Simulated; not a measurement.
# AlFe: which structure is lowest, part 2 of 4

Aim: relax 2 candidate structures of AlFe by the same steps and rank them by energy.

DFT PBE, scalar-relativistic, plane waves, PAW. Earlier steps stand in the parts before.

### Step 3. Full relaxation (candidate A)

Contents of input.yaml:

```yaml
crystal:
  lattice:
    - [2.6802072392, 0.0, 0.0]
    - [0.0, 2.6802072392, 0.0]
    - [0.0, 0.0, 3.5129859171]
  atoms:
    - { symbol: Al, position: [0.5, 0.5, 0.5] }
    - { symbol: Fe, position: [0.0, 0.0, 0.0], spin: 1.69 }
basis:
  ecutwfc: 420
kpoints:
  mp_grid: { grid: [20, 20, 16] }
hamiltonian:
  xc: pbe
scf:
  occupations: { method: gaussian, width: 0.1 }
output:
  forces: true
  stress: true
  eigenvalues: true
  populations: true
magnetization:
  spin_polarized: true
relax:
  adjacent_minimum: "off"
  f_tol: 0.01
  max_steps: 80
  cell: { stress_tol: 0.05 }
```

Launch:

```
> dft run input.yaml --threads 1 --pin off --max-ram 2560MiB --backend cpu --events-out ev --progress --plain --runs-dir out
```

The log of the run:

```text
Warning: RAYON_NUM_THREADS=1 ignored (pool sized by the plan → 1); use --threads N
[... 9 set-up lines as earlier in the session ...]
Crystal: 2 atoms, lattice volume = 25.236 Å³
Basis set: ecut = 420 eV, 511 PW (Γ), exchange–correlation on 36×36×48 points (8 copies of the dense FFT grid, shifted against one another)
Bands: 15, of which v1, the nominal top of the filled ones, is band 10 counted from 1 (9 counted from 0)
[... 2 set-up lines as earlier in the session ...]
Magnetic group: BNS 123.339 (UNI 999), of the structure as read, at distance tolerance 2.9e-5 Å
k-points: 594 of 6400
[... 6 set-up lines as earlier in the session ...]
Starting moments: Σ|m| = 1.69 μB on 1 of 2 sites
[... 2 set-up lines as earlier in the session ...]
SCF iter   1: F=—  HF=-5018.267966 eV  |F-HF|=—  |Δ(HF+E_count)|=         —  Δρ=5.63e-2 (↑3.75e-2 ↓5.63e-2)  dr2=1.32e0  dr2_m=8.08e-2  M=1.636 μB ∫|m|=1.780 μB  β_m=0.30  ethr=3.10e-3  ⟨swp⟩=4.1  Hψ=80137  notcnv=0
Mixer restart at iter 1: flushing history
preconditioner: auto → none  [metal: Δε(μ)=0.001 eV  Ē_g=8.550 eV  σ=0.100 eV  W_gap=0.01  n_scr=6 (ndim 8)  ℏωp=24.5 eV  f_vac=0.000  D(μ)=2.02/eV (n_scr^D=28)  sad-step TF]
SCF iter   2: F=—  HF=-5017.771045 eV  |F-HF|=—  |Δ(HF+E_count)|=   4.97e-1  Δρ=2.30e-2 (↑1.72e-2 ↓2.30e-2)  dr2=1.68e-1  dr2_m=6.22e-2  M=1.641 μB ∫|m|=1.810 μB  β_m=0.35  ethr=3.10e-3  ⟨swp⟩=2.7  Hψ=37705  notcnv=0  defer=962
SCF iter   3: F=—  HF=-5018.061459 eV  |F-HF|=—  |Δ(HF+E_count)|=         —  Δρ=1.98e-2 (↑1.98e-2 ↓1.76e-2)  dr2=8.32e-2  dr2_m=6.50e-2  M=1.698 μB ∫|m|=1.900 μB  β_m=0.35  ethr=8.85e-4  ⟨swp⟩=2.0  Hψ=23324  notcnv=0  defer=968
Mixer restart at iter 3: flushing history
SCF iter   4: F=—  HF=-5018.279555 eV  |F-HF|=—  |Δ(HF+E_count)|=   2.18e-1  Δρ=1.27e-2 (↑9.58e-3 ↓1.27e-2)  dr2=2.57e-2  dr2_m=2.28e-2  M=1.674 μB ∫|m|=1.884 μB  β_m=0.56  ethr=4.38e-4  ⟨swp⟩=2.5  Hψ=32588  notcnv=0  defer=954
SCF iter   5: F=—  HF=-5018.479045 eV  |F-HF|=—  |Δ(HF+E_count)|=   1.99e-1  Δρ=1.10e-2 (↑9.18e-3 ↓1.10e-2)  dr2=8.50e-2  dr2_m=1.88e-3  M=1.628 μB ∫|m|=1.854 μB  β_m=0.44  ethr=1.35e-4  ⟨swp⟩=2.4  Hψ=34219  notcnv=0  defer=870
SCF iter   6: F=—  HF=-5018.499164 eV  |F-HF|=—  |Δ(HF+E_count)|=   2.01e-2  Δρ=5.53e-3 (↑1.55e-3 ↓5.53e-3)  dr2=4.64e-3  dr2_m=2.35e-3  M=1.620 μB ∫|m|=1.845 μB  β_m=0.72  ethr=1.35e-4  ⟨swp⟩=2.5  Hψ=32867  notcnv=0  defer=883
SCF iter   7: F=—  HF=-5018.517505 eV  |F-HF|=—  |Δ(HF+E_count)|=   1.83e-2  Δρ=1.73e-3 (↑5.83e-4 ↓1.73e-3)  dr2=2.02e-4  dr2_m=2.87e-4  M=1.594 μB ∫|m|=1.816 μB  β_m=0.80  ethr=2.44e-5  ⟨swp⟩=2.3  Hψ=34920  notcnv=0  defer=886
SCF iter   8: F=—  HF=-5018.517798 eV  |F-HF|=—  |Δ(HF+E_count)|=   2.92e-4  Δρ=9.89e-4 (↑9.89e-4 ↓4.87e-4)  dr2=2.77e-4  dr2_m=4.47e-5  M=1.588 μB ∫|m|=1.807 μB  β_m=0.82  ethr=1.06e-6  ⟨swp⟩=2.0  Hψ=31388  notcnv=0  defer=894
SCF iter   9: F=—  HF=-5018.517763 eV  |F-HF|=—  |Δ(HF+E_count)|=   3.53e-5  Δρ=2.57e-4 (↑1.94e-4 ↓2.57e-4)  dr2=3.19e-5  dr2_m=3.22e-6  M=1.587 μB ∫|m|=1.805 μB  β_m=0.91  ethr=1.06e-6  ⟨swp⟩=2.5  Hψ=24703  notcnv=0  defer=892
SCF iter  10: F=—  HF=-5018.517771 eV  |F-HF|=—  |Δ(HF+E_count)|=   8.56e-6  Δρ=8.32e-5 (↑2.53e-5 ↓8.32e-5)  dr2=3.05e-7  dr2_m=6.21e-7  M=1.588 μB ∫|m|=1.805 μB  β_m=0.95  ethr=1.68e-7  ⟨swp⟩=2.3  Hψ=23764  notcnv=0  defer=891
SCF iter  11: F=—  HF=-5018.517772 eV  |F-HF|=—  |Δ(HF+E_count)|=   1.05e-6  Δρ=1.44e-5 (↑1.44e-5 ↓8.50e-6)  dr2=1.10e-7  dr2_m=6.89e-9  M=1.588 μB ∫|m|=1.805 μB  β_m=0.94  ethr=1.60e-9  ⟨swp⟩=2.0  Hψ=29497  notcnv=0  defer=891
SCF iter  12: F=—  HF=-5018.517772 eV  |F-HF|=—  |Δ(HF+E_count)|=   2.03e-8  Δρ=4.43e-6 (↑6.66e-7 ↓4.43e-6)  dr2=5.36e-9  dr2_m=1.15e-9  M=1.588 μB ∫|m|=1.805 μB  β_m=0.97  ethr=5.79e-10  ⟨swp⟩=2.1  Hψ=23840  notcnv=0  defer=891
SCF iter  13: F=-5018.517772 eV  HF=-5018.517772 eV  |F-HF|=8.17e-9  |Δ(HF+E_count)|=  9.35e-10  Δρ=3.76e-6 (↑2.58e-6 ↓3.76e-6)  dr2=9.03e-9  dr2_m=1.63e-10  M=1.588 μB ∫|m|=1.805 μB  ethr=2.82e-11  ⟨swp⟩=4.4  Hψ=59982  notcnv=0
SCF 1 converged in 13 iterations: F = -5018.517772 eV  dr2 = 9.03e-9
relax step   1: F+E_penalty+E_count = -5018.51777224 eV  Δ(F+E_penalty+E_count) = +0.000e0 eV  max|allowed force component| = 1.874e-30 eV/Å  Δτ_max = 0.0000 Å  P = -1.540 GPa  Ω = 25.236 Å³  (13 SCF iters, dr2 threshold 1.00e-7 eV, accepted)
Crystal: 2 atoms, lattice volume = 25.069 Å³
Initial density: handed on by an earlier stage of this run
Starting moments: Σ|m| = 1.69 μB on 1 of 2 sites; this step starts from the density that it was given
Initial wavefunctions: those handed on with the density
iter 1 solved again at ethr=4.63e-6 eV; its pass at ethr=3.10e-3 eV (dr2=8.79e-4 eV) is discarded
SCF iter   1: F=—  HF=-5018.524225 eV  |F-HF|=—  |Δ(HF+E_count)|=         —  Δρ=3.86e-3 (↑3.86e-3 ↓2.45e-3)  dr2=8.69e-4  dr2_m=2.00e-3  M=1.554 μB ∫|m|=1.769 μB  β_m=0.65  ethr=4.63e-6  ⟨swp⟩=2.0  Hψ=111651  notcnv=0
preconditioner: auto → none  [metal: Δε(μ)=0.002 eV  Ē_g=8.742 eV  σ=0.100 eV  W_gap=0.01  n_scr=2 (ndim 8)  ℏωp=24.6 eV  f_vac=0.000  D(μ)=2.12/eV (n_scr^D=28)]
SCF iter   2: F=—  HF=-5018.524243 eV  |F-HF|=—  |Δ(HF+E_count)|=   1.88e-5  Δρ=2.51e-3 (↑6.99e-4 ↓2.51e-3)  dr2=1.60e-3  dr2_m=2.38e-4  M=1.554 μB ∫|m|=1.769 μB  β_m=0.48  ethr=4.57e-6  ⟨swp⟩=2.0  Hψ=31499  notcnv=0
SCF iter   3: F=—  HF=-5018.524497 eV  |F-HF|=—  |Δ(HF+E_count)|=   2.53e-4  Δρ=1.98e-3 (↑1.98e-3 ↓1.14e-3)  dr2=2.53e-4  dr2_m=4.74e-4  M=1.548 μB ∫|m|=1.761 μB  β_m=0.42  ethr=4.57e-6  ⟨swp⟩=2.0  Hψ=32340  notcnv=0
SCF iter   4: F=—  HF=-5018.524573 eV  |F-HF|=—  |Δ(HF+E_count)|=   7.68e-5  Δρ=5.65e-4 (↑1.91e-4 ↓5.65e-4)  dr2=2.89e-5  dr2_m=3.03e-5  M=1.544 μB ∫|m|=1.757 μB  β_m=0.74  ethr=1.33e-6  ⟨swp⟩=2.6  Hψ=28555  notcnv=0
SCF iter   5: F=—  HF=-5018.524669 eV  |F-HF|=—  |Δ(HF+E_count)|=   9.57e-5  Δρ=5.27e-5 (↑5.27e-5 ↓4.87e-5)  dr2=7.91e-7  dr2_m=2.54e-7  M=1.540 μB ∫|m|=1.751 μB  β_m=0.75  ethr=1.52e-7  ⟨swp⟩=2.0  Hψ=28796  notcnv=0
SCF iter   6: F=—  HF=-5018.524670 eV  |F-HF|=—  |Δ(HF+E_count)|=   1.13e-6  Δρ=2.56e-5 (↑1.46e-5 ↓2.56e-5)  dr2=4.10e-8  dr2_m=7.46e-8  M=1.540 μB ∫|m|=1.751 μB  β_m=0.84  ethr=4.16e-9  ⟨swp⟩=2.1  Hψ=24854  notcnv=0
SCF iter   7: F=—  HF=-5018.524670 eV  |F-HF|=—  |Δ(HF+E_count)|=   2.61e-7  Δρ=1.22e-5 (↑5.31e-6 ↓1.22e-5)  dr2=1.41e-8  dr2_m=1.71e-8  M=1.540 μB ∫|m|=1.750 μB  β_m=0.92  ethr=2.16e-10  ⟨swp⟩=2.0  Hψ=28500  notcnv=0
SCF iter   8: F=-5018.524671 eV  HF=-5018.524671 eV  |F-HF|=9.91e-11  |Δ(HF+E_count)|=   4.88e-8  Δρ=3.33e-6 (↑1.42e-6 ↓3.33e-6)  dr2=1.22e-9  dr2_m=7.61e-10  M=1.540 μB ∫|m|=1.750 μB  ethr=7.44e-11  ⟨swp⟩=2.0  Hψ=56082  notcnv=0
the search or the solves at the SCF's close seem to have found levels that the self-consistency loop had missed (the run counts 1). By its estimate they hold under 1e-12 electrons; where the run keeps them, the occupations were computed again with them
SCF 2 converged in 8 iterations: F = -5018.524671 eV  dr2 = 1.22e-9
relax step   2: F+E_penalty+E_count = -5018.52467053 eV  Δ(F+E_penalty+E_count) = -6.898e-3 eV  max|allowed force component| = 1.479e-31 eV/Å  Δτ_max = 0.0000 Å  P = -0.932 GPa  Ω = 25.069 Å³  energy of the carried Pulay correction = +7.771e-5 eV  (8 SCF iters, dr2 threshold 2.00e-7 eV, accepted)
Crystal: 2 atoms, lattice volume = 24.980 Å³
Basis set: ecut = 420 eV, 495 PW (Γ), exchange–correlation on 36×36×48 points (8 copies of the dense FFT grid, shifted against one another)
iter 1 solved again at ethr=2.55e-6 eV; its pass at ethr=3.10e-3 eV (dr2=4.85e-4 eV) is discarded
SCF iter   1: F=—  HF=-5018.531496 eV  |F-HF|=—  |Δ(HF+E_count)|=         —  Δρ=3.36e-3 (↑3.36e-3 ↓2.40e-3)  dr2=4.83e-4  dr2_m=1.70e-3  M=1.507 μB ∫|m|=1.717 μB  β_m=0.65  ethr=2.55e-6  ⟨swp⟩=2.0  Hψ=120548  notcnv=0
preconditioner: auto → none  [metal: Δε(μ)=0.001 eV  Ē_g=8.765 eV  σ=0.100 eV  W_gap=0.01  n_scr=2 (ndim 8)  ℏωp=24.6 eV  f_vac=0.000  D(μ)=2.13/eV (n_scr^D=28)]
SCF iter   2: F=—  HF=-5018.531564 eV  |F-HF|=—  |Δ(HF+E_count)|=   6.80e-5  Δρ=2.10e-3 (↑3.33e-4 ↓2.10e-3)  dr2=8.19e-4  dr2_m=2.52e-4  M=1.506 μB ∫|m|=1.715 μB  β_m=0.54  ethr=2.54e-6  ⟨swp⟩=2.0  Hψ=29385  notcnv=0
SCF iter   3: F=—  HF=-5018.531959 eV  |F-HF|=—  |Δ(HF+E_count)|=   3.95e-4  Δρ=2.07e-3 (↑2.07e-3 ↓6.54e-4)  dr2=4.69e-4  dr2_m=3.60e-4  M=1.499 μB ∫|m|=1.707 μB  β_m=0.51  ethr=2.54e-6  ⟨swp⟩=2.0  Hψ=31982  notcnv=0
SCF iter   4: F=—  HF=-5018.531819 eV  |F-HF|=—  |Δ(HF+E_count)|=   1.40e-4  Δρ=2.26e-4 (↑1.49e-4 ↓2.26e-4)  dr2=1.32e-5  dr2_m=4.08e-6  M=1.497 μB ∫|m|=1.704 μB  β_m=0.66  ethr=2.47e-6  ⟨swp⟩=2.7  Hψ=27918  notcnv=0
SCF iter   5: F=—  HF=-5018.531846 eV  |F-HF|=—  |Δ(HF+E_count)|=   2.75e-5  Δρ=1.15e-4 (↑3.99e-5 ↓1.15e-4)  dr2=2.66e-6  dr2_m=9.64e-7  M=1.496 μB ∫|m|=1.702 μB  β_m=0.79  ethr=6.96e-8  ⟨swp⟩=2.1  Hψ=24441  notcnv=0
SCF iter   6: F=—  HF=-5018.531856 eV  |F-HF|=—  |Δ(HF+E_count)|=   9.47e-6  Δρ=3.12e-5 (↑6.25e-6 ↓3.12e-5)  dr2=1.34e-7  dr2_m=6.96e-8  M=1.495 μB ∫|m|=1.701 μB  β_m=0.90  ethr=1.40e-8  ⟨swp⟩=2.5  Hψ=29544  notcnv=0
SCF iter   7: F=-5018.531857 eV  HF=-5018.531857 eV  |F-HF|=8.42e-8  |Δ(HF+E_count)|=   7.70e-7  Δρ=1.30e-5 (↑7.89e-6 ↓1.30e-5)  dr2=9.67e-8  dr2_m=2.65e-9  M=1.495 μB ∫|m|=1.701 μB  ethr=7.04e-10  ⟨swp⟩=3.3  Hψ=78238  notcnv=0
SCF 3 converged in 7 iterations: F = -5018.531857 eV  dr2 = 9.67e-8
relax step   3: F+E_penalty+E_count = -5018.53185660 eV  Δ(F+E_penalty+E_count) = -7.186e-3 eV  max|allowed force component| = 1.233e-31 eV/Å  Δτ_max = 0.0000 Å  P = -0.822 GPa  Ω = 24.980 Å³  energy of the carried Pulay correction = +1.163e-4 eV  (7 SCF iters, dr2 threshold 2.00e-7 eV, accepted)
[... from here on, the SCF cycles and remarks between the steps are left out ...]
relax step   4: F+E_penalty+E_count = -5018.54883827 eV  Δ(F+E_penalty+E_count) = -1.698e-2 eV  max|allowed force component| = 1.233e-31 eV/Å  Δτ_max = 0.0000 Å  P = +0.411 GPa  Ω = 24.459 Å³  energy of the carried Pulay correction = +3.585e-4 eV  (8 SCF iters, dr2 threshold 2.00e-7 eV, accepted)
relax step   5: F+E_penalty+E_count = -5018.57449503 eV  Δ(F+E_penalty+E_count) = -2.566e-2 eV  max|allowed force component| = 2.712e-31 eV/Å  Δτ_max = 0.0000 Å  P = -4.905 GPa  Ω = 24.586 Å³  energy of the carried Pulay correction = +2.650e-4 eV  (12 SCF iters, dr2 threshold 2.00e-7 eV, accepted)
relax step   6: F+E_penalty+E_count = -5018.61231796 eV  Δ(F+E_penalty+E_count) = -3.782e-2 eV  max|allowed force component| = 1.578e-30 eV/Å  Δτ_max = 0.0000 Å  P = +4.408 GPa  Ω = 23.190 Å³  energy of the carried Pulay correction = +9.849e-4 eV  (11 SCF iters, dr2 threshold 2.00e-7 eV, accepted)
relax step   7: F+E_penalty+E_count = -5018.60237383 eV  Δ(F+E_penalty+E_count) = +9.944e-3 eV  max|allowed force component| = 2.465e-31 eV/Å  Δτ_max = 0.0000 Å  P = -1.643 GPa  Ω = 23.933 Å³  energy of the carried Pulay correction = +5.602e-4 eV  (9 SCF iters, dr2 threshold 2.00e-7 eV, rejected (line search))
relax step   8: F+E_penalty+E_count = -5018.62370799 eV  Δ(F+E_penalty+E_count) = -1.139e-2 eV  max|allowed force component| = 1.972e-31 eV/Å  Δτ_max = 0.0000 Å  P = -0.487 GPa  Ω = 23.774 Å³  energy of the carried Pulay correction = +6.615e-4 eV  (14 SCF iters, accepted)
relax step   9: F+E_penalty+E_count = -5018.62387001 eV  Δ(F+E_penalty+E_count) = -1.620e-4 eV  max|allowed force component| = 3.155e-30 eV/Å  Δτ_max = 0.0000 Å  P = +0.002 GPa  Ω = 23.711 Å³  energy of the carried Pulay correction = +6.957e-4 eV  (7 SCF iters, dr2 threshold 2.00e-7 eV, accepted)
relax step  10: F+E_penalty+E_count = -5018.62706205 eV  Δ(F+E_penalty+E_count) = -3.192e-3 eV  max|allowed force component| = 2.169e-30 eV/Å  Δτ_max = 0.0000 Å  P = +0.325 GPa  Ω = 23.711 Å³  stress off target by 5.05e-1 GPa  SCF on the basis re-selected at this cell (its energy is not comparable with the rows above)  (12 SCF iters)
relax step  11: F+E_penalty+E_count = -5018.62720961 eV  Δ(F+E_penalty+E_count) = -1.476e-4 eV  max|allowed force component| = 6.508e-30 eV/Å  Δτ_max = 0.0000 Å  P = +0.015 GPa  Ω = 23.753 Å³  energy of the carried Pulay correction = -1.953e-5 eV  (7 SCF iters, dr2 threshold 2.00e-7 eV, accepted)
iter 1 solved again at ethr=1.15e-9 eV; its pass at ethr=3.10e-3 eV (dr2=2.18e-7 eV) is discarded
SCF iter   1: F=—  HF=-5018.627230 eV  |F-HF|=—  |Δ(HF+E_count)|=         —  Δρ=4.71e-6 (↑3.34e-6 ↓4.71e-6)  dr2=5.57e-9  dr2_m=2.75e-10  M=0.699 μB ∫|m|=0.802 μB  β_m=0.65  ethr=1.15e-9  ⟨swp⟩=3.7  Hψ=140008  notcnv=0
preconditioner: auto → none  [metal: Δε(μ)=0.001 eV  Ē_g=9.025 eV  σ=0.100 eV  W_gap=0.01  n_scr=0 (ndim 8)  ℏωp=25.3 eV  f_vac=0.000  D(μ)=2.17/eV (n_scr^D=26)]
SCF iter   2: F=—  HF=-5018.627230 eV  |F-HF|=—  |Δ(HF+E_count)|=   2.32e-9  Δρ=3.98e-6 (↑3.98e-6 ↓1.91e-6)  dr2=4.74e-9  dr2_m=3.94e-10  M=0.699 μB ∫|m|=0.802 μB  β_m=0.36  ethr=2.93e-11  ⟨swp⟩=2.0  Hψ=29248  notcnv=0
SCF iter   3: F=—  HF=-5018.627230 eV  |F-HF|=—  |Δ(HF+E_count)|=   1.99e-9  Δρ=1.75e-6 (↑1.02e-6 ↓1.75e-6)  dr2=2.59e-10  dr2_m=1.35e-10  M=0.699 μB ∫|m|=0.802 μB  β_m=0.52  ethr=2.50e-11  ⟨swp⟩=2.7  Hψ=27901  notcnv=0
SCF iter   4: F=—  HF=-5018.627230 eV  |F-HF|=—  |Δ(HF+E_count)|=  5.93e-10  Δρ=3.14e-7 (↑1.94e-7 ↓3.14e-7)  dr2=2.63e-12  dr2_m=1.29e-11  M=0.699 μB ∫|m|=0.802 μB  β_m=0.76  ethr=1.36e-12  ⟨swp⟩=2.2  Hψ=25375  notcnv=0
SCF iter   5: F=—  HF=-5018.627230 eV  |F-HF|=—  |Δ(HF+E_count)|=  4.09e-11  Δρ=8.62e-8 (↑3.74e-8 ↓8.62e-8)  dr2=2.21e-12  dr2_m=3.95e-13  M=0.699 μB ∫|m|=0.802 μB  β_m=0.80  ethr=1.00e-12  ⟨swp⟩=1.0  Hψ=17834  notcnv=0
SCF iter   6: F=-5018.627230 eV  HF=-5018.627230 eV  |F-HF|=1.09e-11  |Δ(HF+E_count)|=  6.37e-12  Δρ=1.44e-7 (↑9.88e-8 ↓1.44e-7)  dr2=1.28e-11  dr2_m=1.37e-13  M=0.699 μB ∫|m|=0.802 μB  ethr=1.00e-12  ⟨swp⟩=3.2  Hψ=63404  notcnv=0
SCF 12 converged in 6 iterations: F = -5018.627230 eV  dr2 = 1.28e-11
relax step  12: F+E_penalty+E_count = -5018.62723011 eV  Δ(F+E_penalty+E_count) = -2.051e-5 eV  max|allowed force component| = 6.114e-30 eV/Å  Δτ_max = 0.0000 Å  P = +0.017 GPa  Ω = 23.753 Å³  stress off target by 4.08e-2 GPa  SCF on the basis re-selected at this cell (its energy is not comparable with the rows above)  (6 SCF iters)
basis re-selected at this cell: Δ(F+E_penalty+E_count) = -2.051e-5 eV, ΔP = +0.002 GPa vs the last step (what re-selecting the basis moved, of the pressure what is left beyond the Pulay correction that the steps carried, after the strain that the cell walked since its last selection, with what the two solves' SCF thresholds leave and, on support functions, any second-order correction that the steps lacked; it is no measure of the basis error at this ecutwfc). This SCF's stress stands 4.08e-2 GPa from its target on what of the cell is left free (relax.cell.stress_tol is 5.00e-2 GPa) and its largest allowed force component is 6.11e-30 eV/Å (relax.f_tol is 1.00e-2 eV/Å): within both
SCF converged after 6 iterations
Magnetization: 0.6994 μB (9.8497 up, 9.1503 down)
Absolute magnetization: 0.8018 μB (∫|ρ↑−ρ↓|, with the PAW one-centre terms)
Spin contamination: 0.0078 ħ² per cell (⟨S²⟩ above its minimum at these occupations)
Per-site moments (μB) at R_I (Å): [(-0.02744458484209061, 1.0268917165217333), (0.7321306245085331, 1.0268917165217333)]
Free energy (F): -5018.627230 eV
Harris-Foulkes:  -5018.627230 eV  (|F-HF|=1.09e-11)
Internal energy: -5018.616356 eV  (E = F + TS)
E sigma→0 (E₀):  -5018.621793 eV
Entropy (-TS):   -0.010874 eV (-5.437 meV/atom)
Fermi energy:    14.078042 eV
--- Per-component energies (eV) ---
  E_band       = -247.568491
  E_kinetic    = 381.868964
  E_local      = -2745.309575  (includes V_loc(G=0)·N_el)
  E_nonlocal   = 226.464732
  E_hartree    = 1187.963798
  E_xc         = -159.978625
  E_vxc        = -183.878599  (∫ρ·V_xc dr)
  E_paw        = -1833.575532  (= ΣΔE_a)
  E_vpaw       = -302.642641  (= ΣTr[D̂ρ^β])
  E_aug_tail   = 0.000783  (compensation charges beyond the density's cutoff)
  E_ewald      = -2076.050902
  E_smearing   = -0.010874  (= −TS)
  E_closure    = 0.000000  (closes the sum)
  Σ components = -5018.627230   (vs F -5018.627230, Δ=0.00e0)
--- Forces (eV/Å), atoms counted from 1 ---
  atom   1  Al    -0.00000000    -0.00000000     0.00000000
  atom   2  Fe     0.00000000     0.00000000     0.00000000
  max |Σ_I F_I| component: 1.97e-31 eV/Å
--- Stress (GPa, compression-positive) ---
        0.040757      -0.000000      -0.000000
       -0.000000       0.040757      -0.000000
       -0.000000      -0.000000      -0.030910
  P = ⅓ Tr σ = 0.0169 GPa (0.169 kbar)
--- Band table (eV; the first three rows and the last of 1188) ---
  k-point 0 ↑: bands = ["-72.6188", "-38.6841", "-38.6781", "-38.6781", "3.6284", "11.5429", "11.5496", "13.6877", "13.6877", "13.6878", "20.3794", "20.3794", "20.4026", "23.3504", "23.3526"]
  k-point 1 ↑: bands = ["-72.6186", "-38.6864", "-38.6780", "-38.6780", "3.7020", "11.5375", "11.5714", "13.6433", "13.6433", "13.6925", "19.7270", "20.4858", "20.4858", "23.3306", "23.9754"]
  k-point 2 ↑: bands = ["-72.6181", "-38.6931", "-38.6774", "-38.6774", "3.9219", "11.5047", "11.6345", "13.5216", "13.5216", "13.7056", "18.4802", "20.7939", "20.7939", "23.2723", "25.0464"]
  k-point 593 ↓: bands = ["-71.7913", "-37.9357", "-37.9331", "-37.9331", "10.8417", "10.8417", "10.8448", "15.1177", "15.1200", "17.0563", "17.0563", "17.0566", "18.2357", "20.4064", "20.4099"]
--- Relaxed structure (10 steps of the walk, 9 accepted, 2 SCFs on fresh bases) ---
  F+E_penalty+E_count = -5018.62723011 eV   max|allowed force component| = 6.114e-30 eV/Å   (the final SCF, on the basis selected at the relaxed cell)
  cell:  # Å, volume = 23.7525 Å³
    - [2.875156101094921, 2.199789649880349e-34, 0.0]
    - [2.199789649880349e-34, 2.875156101094921, 0.0]
    - [0.0, 0.0, 2.873341364466542]
  atoms:
    - { symbol: Al, position: [0.5, 0.5, 0.5000000000000001] }
    - { symbol: Fe, position: [-2.851844571940011e-34, -2.2455469070393785e-36, 0.0] }
--- Löwdin populations: 2 sites ---
  site symbol       q [e]    m [muB]
     0     Al      3.1463    -0.0624
     1     Fe     15.6955     0.7609
  spilling = 0.008326 (of n_electrons = 19.000000)
```

It took 3.7 min on 1 thread of Intel Xeon 6975P-C (Granite Rapids), shared host; peak memory 0.69 GiB.

Relaxation path:

```
step  energy from step 1 (eV/cell)  largest force component (eV/Å)  pressure (GPa)  volume (Å³)
   1                        0.0000                          0.0000           -1.54        25.24
   2                       -0.0069                          0.0000           -0.93        25.07
   3                       -0.0141                          0.0000           -0.82        24.98
   4                       -0.0311                          0.0000            0.41        24.46
   5                       -0.0567                          0.0000           -4.91        24.59
   6                       -0.0945                          0.0000            4.41        23.19
   7                       -0.0846                          0.0000           -1.64        23.93
   8                       -0.1059                          0.0000           -0.49        23.77
   9                       -0.1061                          0.0000            0.00        23.71
  10                       -0.1093                          0.0000            0.33        23.71
  11                       -0.1094                          0.0000            0.01        23.75
  12                       -0.1095                          0.0000            0.02        23.75
```

Step 1 is the start. Steps 10, 12 each repeat the geometry before them on a plane-wave basis chosen anew, so the energy can jump there without any move. Step 7 was tried and not accepted.

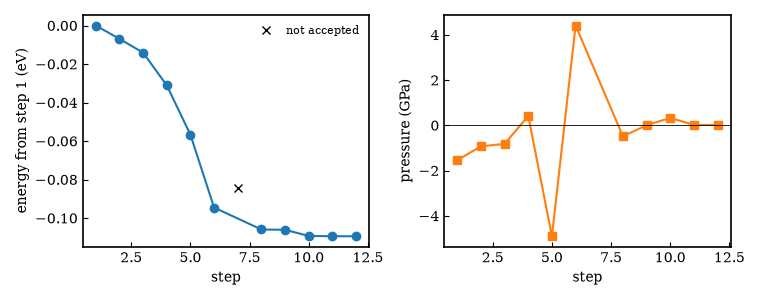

Energy and pressure along the relaxation.

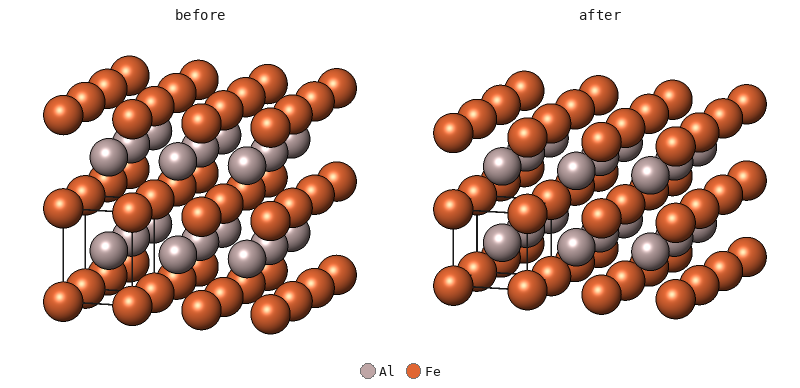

The structure before (left) and after (right) the relaxation, drawn at the same scale.

|  | before | after | change |
| --- | --- | --- | --- |
| a (Å) | 2.680 | 2.875 | +7.3 % |
| b (Å) | 2.680 | 2.875 | +7.3 % |
| c (Å) | 3.513 | 2.873 | -18.2 % |
| volume (Å³/atom) | 12.62 | 11.88 | -5.9 % |
| shortest distance (Å) | 2.584 | 2.489 | -3.7 % |
| space group (0.01 Å) | P4/mmm | Pm-3m | changed |

The run keeps the 16 symmetry operations of the start, so it could not have lowered the symmetry.

Per atom:

| atom | moment in the atom's sphere (μB) | Löwdin electrons |
| --- | --- | --- |
| Al1 | -0.03 | 3.15 |
| Fe2 | 0.73 | 15.70 |

The Löwdin counts miss 0.16 of the 19 electrons, which the atomic orbitals do not span, so they are no charges.

[end of part 2 of 4]
